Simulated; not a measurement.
# Mg3AsPb: what a guessed cell relaxes into

Aim: relax a trial structure of Mg3AsPb and see where it ends.

Method: DFT PBE, scalar-relativistic, plane waves, PAW.

2 further runs of the same task are left out: 1 that didn't finish, 1 set aside as unsound or not needed.

## 1. The system as given

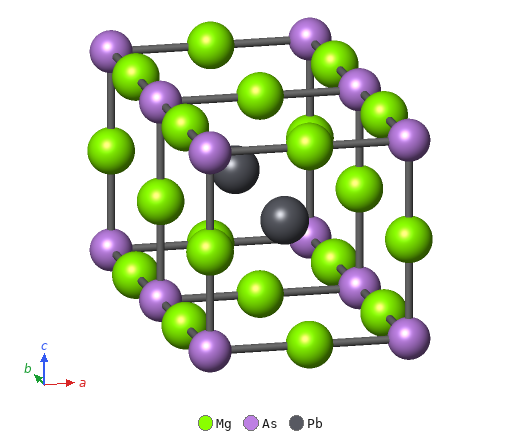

Start, viewed slightly off an axis; magnesium green, arsenic purple, lead dark grey. 1×2×1 cells are drawn. Atoms on the faces are drawn again on the opposite ones.

Coordinates:

```xyz
5
Lattice="5.0427 0.0000 0.0000 0.0000 5.0427 0.0000 0.0000 0.0000 5.0427" Properties=species:S:1:pos:R:3 pbc="T T T"
Mg    2.5213    0.0000    0.0000
Mg    0.0000    2.5213    0.0000
Mg    0.0000    0.0000    2.5213
As    0.0000    0.0000    0.0000
Pb    2.5213    2.5213    2.5213
```

The cell is invented: random cell by space group and Wyckoff sites (Pm-3m, No. 221). The dimensions are guesses.

## 2. Probe: one point on a coarse mesh

File input.yaml:

```yaml
crystal:
  lattice:
    - [5.04269043, 0.0, 0.0]
    - [0.0, 5.04269043, 0.0]
    - [0.0, 0.0, 5.04269043]
  atoms:
    - { symbol: Mg, position: [0.5, 0.0, 0.0] }
    - { symbol: Mg, position: [0.0, 0.5, 0.0] }
    - { symbol: Mg, position: [0.0, 0.0, 0.5] }
    - { symbol: As, position: [0.0, 0.0, 0.0] }
    - { symbol: Pb, position: [0.5, 0.5, 0.5] }
basis:
  ecutwfc: 420
kpoints:
  mp_grid: { grid: [4, 4, 4] }
hamiltonian:
  xc: pbe
scf:
  occupations: { method: gaussian, width: 0.1 }
  lower_state_search: "off"
output:
  forces: true
  stress: true
  eigenvalues: true
```

Run with:

```console
$ dft run input.yaml --threads 1 --pin off --max-ram 2048MiB --backend cpu --events-out ev --progress --plain --runs-dir out
```

The program printed, shortened:

```text
[...]
SCF converged after 6 iterations
Free energy (F): -22534.230705 eV
[...]
E sigma→0 (E₀):  -22534.221988 eV
Entropy (-TS):   -0.017433 eV (-3.487 meV/atom)
Fermi energy:    7.251742 eV
[...]
--- Forces (eV/Å), atoms counted from 1 ---
  atom   1  Mg     0.00000000    -0.00000000    -0.00000000
  atom   2  Mg     0.00000000     0.00000000    -0.00000000
  atom   3  Mg     0.00000000    -0.00000000    -0.00000000
  atom   4  As     0.00000000    -0.00000000     0.00000000
  atom   5  Pb     0.00000000     0.00000000     0.00000000
[...]
--- Stress (GPa, compression-positive) ---
        0.663778       0.000000       0.000000
        0.000000       0.663778       0.000000
       -0.000000       0.000000       0.663778
  P = ⅓ Tr σ = 0.6638 GPa (6.638 kbar)
--- Band table (eV; the first three rows and the last of 10) ---
[...]
```

Wall time 2.8 s (1 thread of Arm Neoverse V2, shared host); peak memory 0.37 GiB.

Read-out: pressure 0.7 GPa, largest force 0.00 eV/Å, gap on this mesh none (metal). A guess like this is first relaxed loosely on the coarse mesh.

## 3. Coarse relaxation

Changes to input.yaml since step 2:

```diff
@@ -24 +24,6 @@
   eigenvalues: true
+relax:
+  adjacent_minimum: "off"
+  f_tol: 0.04
+  max_steps: 70
+  cell: { stress_tol: 0.4 }
```

Run with:

```console
$ dft run input.yaml --threads 1 --pin off --max-ram 2048MiB --backend cpu --events-out ev --progress --plain --runs-dir out
```

The program printed:

```text
Warning: RAYON_NUM_THREADS=1 ignored (pool sized by the plan → 1); use --threads N
Engine: dft, aarch64-unknown-linux-gnu
Pseudopotentials: kind: paw
Pseudopotential: Mg, paw, valence charge 10, recommended cutoff 420 eV (normal), Mg.paw
Pseudopotential: As, paw, valence charge 15, recommended cutoff 420 eV (normal), As.paw
Pseudopotential: Pb, paw, valence charge 14, recommended cutoff 420 eV (normal), Pb.paw
Functional definition: PBE
  parameter kappa = 0.804
  parameter beta = 0.06672455060314922
  exchange = pbe_x(kappa = kappa, mu = beta*pi^2/3)
  correlation = pbe_c(beta = beta)
Crystal: 5 atoms, lattice volume = 128.229 Å³
Basis set: ecut = 420 eV, 2517 PW (Γ), exchange–correlation on 72×72×72 points (8 copies of the dense FFT grid, shifted against one another)
Bands: 36, of which v1, the nominal top of the filled ones, is band 30 counted from 1 (29 counted from 0)
Symmetry: 48 space group operations
Space group: Pm-3m (ITA 221), of the structure as read, at distance tolerance 5.0e-5 Å
k-points: 10 of 64
Non-local potential: Mg, projectors of the file, l = 0: 3, l = 1: 2, l = 2: 1
Non-local potential: As, projectors of the file, l = 0: 2, l = 1: 2, l = 2: 3, l = 3: 1
Non-local potential: Pb, projectors of the file, l = 0: 2, l = 1: 2, l = 2: 2, l = 3: 2
PAW form: soft (Blöchl's): semilocal exchange-correlation on the pseudo side does not see the compensation charge
PAW one-centre angular grid: Mg, 110 points (default); XC on 64 Gauss nodes
PAW one-centre angular grid: As, 590 points (default); XC on 64 Gauss nodes
PAW one-centre angular grid: Pb, 590 points (default); XC on 64 Gauss nodes
Initial density: superposition of atomic densities (neutral atoms: chi_scale 0, normalization atom), corrected by the library's trained network
Initial wavefunctions: pseudopotential atomic-orbital guess
Functional: x = pbe(κ = 0.804, μ = 0.2195149727645171), c = pbe(β = 0.06672455060314922)
SCF iter   1: F=—  HF=-22534.231115 eV  |F-HF|=—  |Δ(HF+E_count)|=         —  Δρ=1.27e-3  dr2=3.48e-3  ethr=1.77e-3  ⟨swp⟩=8.1  Hψ=1785  notcnv=0
preconditioner: auto → Resta (q_TF=auto, 2.397 Å⁻¹)  ε∞=4.0  [insulator: Δε(μ)=0.124 eV  Ē_g=7.387 eV  σ=0.100 eV  W_gap=0.57  n_scr=26 (ndim 8)  ℏωp=12.7 eV  f_vac=0.000  D(μ)=3.55/eV (n_scr^D=26)  ε∞_Penn≈4.0]
SCF iter   2: F=—  HF=-22534.230490 eV  |F-HF|=—  |Δ(HF+E_count)|=   6.26e-4  Δρ=8.10e-4  dr2=1.23e-3  ethr=5.89e-6  ⟨swp⟩=2.0  Hψ=487  notcnv=0
SCF iter   3: F=—  HF=-22534.230662 eV  |F-HF|=—  |Δ(HF+E_count)|=   1.72e-4  Δρ=2.59e-4  dr2=1.57e-4  ethr=2.08e-6  ⟨swp⟩=1.9  Hψ=353  notcnv=0
SCF iter   4: F=—  HF=-22534.230665 eV  |F-HF|=—  |Δ(HF+E_count)|=   2.54e-6  Δρ=5.18e-5  dr2=3.67e-6  ethr=2.67e-7  ⟨swp⟩=2.2  Hψ=522  notcnv=0
SCF iter   5: F=—  HF=-22534.230704 eV  |F-HF|=—  |Δ(HF+E_count)|=   3.96e-5  Δρ=2.60e-5  dr2=6.64e-7  ethr=6.22e-9  ⟨swp⟩=2.9  Hψ=697  notcnv=0
SCF iter   6: F=-22534.230705 eV  HF=-22534.230705 eV  |F-HF|=2.86e-8  |Δ(HF+E_count)|=   3.96e-7  Δρ=8.48e-6  dr2=4.98e-8  ethr=1.69e-10  ⟨swp⟩=7.9  Hψ=1779  notcnv=0
SCF 1 converged in 6 iterations: F = -22534.230705 eV  dr2 = 4.98e-8
relax step   1: F+E_penalty+E_count = -22534.23070470 eV  Δ(F+E_penalty+E_count) = +0.000e0 eV  max|allowed force component| = 3.858e-29 eV/Å  Δτ_max = 0.0000 Å  P = +0.664 GPa  Ω = 128.229 Å³  (6 SCF iters, dr2 threshold 1.00e-7 eV, accepted)
Crystal: 5 atoms, lattice volume = 129.842 Å³
Initial density: handed on by an earlier stage of this run
Initial wavefunctions: those handed on with the density
iter 1 solved again at ethr=8.22e-7 eV; its pass at ethr=3.10e-3 eV (dr2=4.85e-4 eV) is discarded
SCF iter   1: F=—  HF=-22534.234970 eV  |F-HF|=—  |Δ(HF+E_count)|=         —  Δρ=4.10e-4  dr2=5.65e-4  ethr=8.22e-7  ⟨swp⟩=3.3  Hψ=1916  notcnv=0
preconditioner: auto → Kerker (q_TF=auto, 2.392 Å⁻¹)  [metal: Δε(μ)=0.085 eV  Ē_g=7.338 eV  σ=0.100 eV  W_gap=0.44  n_scr=26 (ndim 8)  ℏωp=12.6 eV  f_vac=0.000  D(μ)=3.69/eV (n_scr^D=26)]
SCF iter   2: F=—  HF=-22534.234868 eV  |F-HF|=—  |Δ(HF+E_count)|=   1.02e-4  Δρ=2.60e-4  dr2=2.05e-4  ethr=8.22e-7  ⟨swp⟩=2.0  Hψ=381  notcnv=0
SCF iter   3: F=—  HF=-22534.234880 eV  |F-HF|=—  |Δ(HF+E_count)|=   1.22e-5  Δρ=7.76e-5  dr2=1.39e-5  ethr=3.48e-7  ⟨swp⟩=2.2  Hψ=494  notcnv=0
SCF iter   4: F=—  HF=-22534.234878 eV  |F-HF|=—  |Δ(HF+E_count)|=   2.19e-6  Δρ=3.94e-5  dr2=2.97e-6  ethr=2.36e-8  ⟨swp⟩=2.0  Hψ=535  notcnv=0
SCF iter   5: F=—  HF=-22534.234878 eV  |F-HF|=—  |Δ(HF+E_count)|=   2.91e-7  Δρ=1.55e-5  dr2=5.45e-7  ethr=5.04e-9  ⟨swp⟩=2.0  Hψ=494  notcnv=0
SCF iter   6: F=-22534.234878 eV  HF=-22534.234878 eV  |F-HF|=6.77e-9  |Δ(HF+E_count)|=   6.55e-8  Δρ=4.62e-6  dr2=3.77e-8  ethr=8.47e-10  ⟨swp⟩=5.0  Hψ=1276  notcnv=0
SCF 2 converged in 6 iterations: F = -22534.234878 eV  dr2 = 3.77e-8
relax step   2: F+E_penalty+E_count = -22534.23487756 eV  Δ(F+E_penalty+E_count) = -4.173e-3 eV  max|allowed force component| = 4.504e-29 eV/Å  Δτ_max = 0.0000 Å  P = +0.196 GPa  Ω = 129.842 Å³  energy of the carried Pulay correction = -1.064e-4 eV  (6 SCF iters, dr2 threshold 5.00e-7 eV, accepted)
Initial wavefunctions: pseudopotential atomic-orbital guess (no wavefunctions were taken with the density)
iter 1 solved again at ethr=8.60e-9 eV; its pass at ethr=3.10e-3 eV (dr2=5.07e-6 eV) is discarded
SCF iter   1: F=—  HF=-22534.234933 eV  |F-HF|=—  |Δ(HF+E_count)|=         —  Δρ=1.40e-5  dr2=6.13e-8  ethr=8.60e-9  ⟨swp⟩=3.7  Hψ=2817  notcnv=0
preconditioner: auto → Kerker (q_TF=auto, 2.392 Å⁻¹)  [metal: Δε(μ)=0.074 eV  Ē_g=7.340 eV  σ=0.100 eV  W_gap=0.39  n_scr=26 (ndim 8)  ℏωp=12.6 eV  f_vac=0.000  D(μ)=3.68/eV (n_scr^D=26)]
SCF iter   2: F=—  HF=-22534.234978 eV  |F-HF|=—  |Δ(HF+E_count)|=   4.50e-5  Δρ=7.43e-6  dr2=2.55e-8  ethr=1.04e-10  ⟨swp⟩=2.1  Hψ=662  notcnv=0
SCF iter   3: F=—  HF=-22534.234978 eV  |F-HF|=—  |Δ(HF+E_count)|=   3.08e-7  Δρ=1.77e-6  dr2=5.97e-9  ethr=4.32e-11  ⟨swp⟩=3.0  Hψ=677  notcnv=0
SCF iter   4: F=-22534.234978 eV  HF=-22534.234978 eV  |F-HF|=3.24e-10  |Δ(HF+E_count)|=   2.35e-9  Δρ=8.12e-7  dr2=1.33e-9  ethr=5.42e-12  ⟨swp⟩=6.2  Hψ=1467  notcnv=0
SCF 3 converged in 4 iterations: F = -22534.234978 eV  dr2 = 1.33e-9
relax step   3: F+E_penalty+E_count = -22534.23497844 eV  Δ(F+E_penalty+E_count) = -1.009e-4 eV  max|allowed force component| = 2.407e-29 eV/Å  Δτ_max = 0.0000 Å  P = +0.196 GPa  Ω = 129.842 Å³  stress off target by 1.96e-1 GPa  SCF on the basis re-selected at this cell (its energy is not comparable with the rows above)  (4 SCF iters)
basis re-selected at this cell: Δ(F+E_penalty+E_count) = -1.009e-4 eV, ΔP = +0.000 GPa vs the last step (what re-selecting the basis moved, of the pressure what is left beyond the Pulay correction that the steps carried, after the strain that the cell walked since its last selection, with what the two solves' SCF thresholds leave and, on support functions, any second-order correction that the steps lacked; it is no measure of the basis error at this ecutwfc). This SCF's stress stands 1.96e-1 GPa from its target on what of the cell is left free (relax.cell.stress_tol is 4.00e-1 GPa) and its largest allowed force component is 2.41e-29 eV/Å (relax.f_tol is 4.00e-2 eV/Å): within both
SCF converged after 4 iterations
Free energy (F): -22534.234978 eV
Harris-Foulkes:  -22534.234978 eV  (|F-HF|=3.24e-10)
Internal energy: -22534.216598 eV  (E = F + TS)
E sigma→0 (E₀):  -22534.225788 eV
Entropy (-TS):   -0.018380 eV (-3.676 meV/atom)
Fermi energy:    7.126456 eV
--- Per-component energies (eV) ---
  E_band       = -1413.254424
  E_kinetic    = 620.038932
  E_local      = -8335.774675  (includes V_loc(G=0)·N_el)
  E_nonlocal   = -35.304839
  E_hartree    = 3426.012781
  E_xc         = -385.585307
  E_vxc        = -322.365599  (∫ρ·V_xc dr)
  E_paw        = -13120.624451  (= ΣΔE_a)
  E_vpaw       = -191.874651  (= ΣTr[D̂ρ^β])
  E_aug_tail   = 0.000053  (compensation charges beyond the density's cutoff)
  E_ewald      = -4702.979093
  E_smearing   = -0.018380  (= −TS)
  E_closure    = 0.000000  (closes the sum)
  Σ components = -22534.234978   (vs F -22534.234978, Δ=0.00e0)
--- Forces (eV/Å), atoms counted from 1 ---
  atom   1  Mg     0.00000000     0.00000000     0.00000000
  atom   2  Mg     0.00000000     0.00000000     0.00000000
  atom   3  Mg    -0.00000000     0.00000000     0.00000000
  atom   4  As     0.00000000    -0.00000000     0.00000000
  atom   5  Pb     0.00000000     0.00000000    -0.00000000
  max |Σ_I F_I| component: 4.80e-29 eV/Å
--- Stress (GPa, compression-positive) ---
        0.196044       0.000000       0.000000
        0.000000       0.196044       0.000000
        0.000000       0.000000       0.196044
  P = ⅓ Tr σ = 0.1960 GPa (1.960 kbar)
--- Band table (eV; the first three rows and the last of 10) ---
  k-point 0: bands = ["-69.7230", "-69.7225", "-69.7225", "-36.4890", "-36.4890", "-36.4890", "-36.4880", "-36.4880", "-36.4880", "-36.4551", "-36.4551", "-36.4551", "-28.2821", "-28.2821", "-28.2602", "-28.2602", "-28.2602", "-9.3153", "-9.3153", "-9.3153", "-9.3100", "-9.3100", "-4.7069", "-1.0180", "3.4120", "3.4120", "3.4120", "7.0062", "7.0062", "7.2587", "7.7910", "7.7910", "7.7910", "11.4744", "11.4744", "11.4744"]
  k-point 1: bands = ["-69.7229", "-69.7226", "-69.7225", "-36.4889", "-36.4888", "-36.4888", "-36.4882", "-36.4882", "-36.4881", "-36.4556", "-36.4551", "-36.4551", "-28.2821", "-28.2814", "-28.2602", "-28.2602", "-28.2602", "-9.3164", "-9.3164", "-9.3152", "-9.3098", "-9.3062", "-4.6082", "-1.1014", "3.0611", "3.5704", "3.5704", "5.3654", "7.2851", "7.2851", "7.3196", "8.4485", "9.8932", "10.2417", "10.8736", "10.8736"]
  k-point 2: bands = ["-69.7228", "-69.7227", "-69.7225", "-36.4887", "-36.4885", "-36.4885", "-36.4884", "-36.4884", "-36.4881", "-36.4561", "-36.4552", "-36.4552", "-28.2821", "-28.2807", "-28.2602", "-28.2602", "-28.2602", "-9.3175", "-9.3175", "-9.3151", "-9.3096", "-9.3024", "-4.4995", "-1.2163", "3.0106", "3.7625", "3.7625", "4.3419", "6.7712", "6.7712", "7.9179", "9.0083", "10.3075", "11.4459", "11.4459", "11.8754"]
  k-point 9: bands = ["-69.7227", "-69.7227", "-69.7227", "-36.4906", "-36.4906", "-36.4906", "-36.4862", "-36.4862", "-36.4862", "-36.4613", "-36.4534", "-36.4534", "-28.2800", "-28.2800", "-28.2601", "-28.2601", "-28.2601", "-9.3204", "-9.3204", "-9.3204", "-9.2981", "-9.2981", "-4.2253", "-0.5762", "2.6024", "2.6024", "2.6024", "4.7552", "4.7552", "4.7552", "10.8949", "10.8949", "10.8949", "12.7719", "13.2709", "13.2709"]
--- Relaxed structure (2 steps of the walk, 2 accepted, 1 SCFs on fresh bases) ---
  F+E_penalty+E_count = -22534.23497844 eV   max|allowed force component| = 2.407e-29 eV/Å   (the final SCF, on the basis selected at the relaxed cell)
  cell:  # Å, volume = 129.8418 Å³
    - [5.063741690940765, 6.319457630020618e-35, 0.0]
    - [6.319457630020618e-35, 5.063741690940765, 0.0]
    - [0.0, 0.0, 5.063741690940765]
  atoms:
    - { symbol: Mg, position: [0.5, 2.8097352868657735e-37, -1.3924351864113533e-37] }
    - { symbol: Mg, position: [4.774063496267496e-37, 0.5, -1.3924351864113533e-37] }
    - { symbol: Mg, position: [-1.5117867738180408e-36, 5.793524972032951e-37, 0.5] }
    - { symbol: As, position: [-1.4123271176458011e-36, 2.809735286865766e-37, 2.585951060478227e-37] }
    - { symbol: Pb, position: [0.5, 0.5, 0.5] }
```

Run time: 8.8 s. Hardware: 1 thread of Arm Neoverse V2, shared host; peak memory 0.39 GiB.

The steps of the relaxation:

```
step  energy from step 1 (eV/cell)  largest force component (eV/Å)  pressure (GPa)  volume (Å³)
   1                        0.0000                          0.0000            0.66       128.23
   2                       -0.0042                          0.0000            0.20       129.84
   3                       -0.0043                          0.0000            0.20       129.84
```

Step 1 is the start. Step 3 repeats the geometry before it on a plane-wave basis chosen anew for that cell, so its energy need not be comparable with the rows above.

|  | before | after | change |
| --- | --- | --- | --- |
| a (Å) | 5.043 | 5.064 | +0.4 % |
| b (Å) | 5.043 | 5.064 | +0.4 % |
| c (Å) | 5.043 | 5.064 | +0.4 % |
| volume (Å³/atom) | 25.65 | 25.97 | +1.3 % |
| shortest distance (Å) | 2.521 | 2.532 | +0.4 % |
| space group (0.01 Å) | Pm-3m | Pm-3m | same |

Forces and stress were held to the start's 48 operations: a distortion of lower symmetry was not tested.

(Continued in part 2 of 4.)
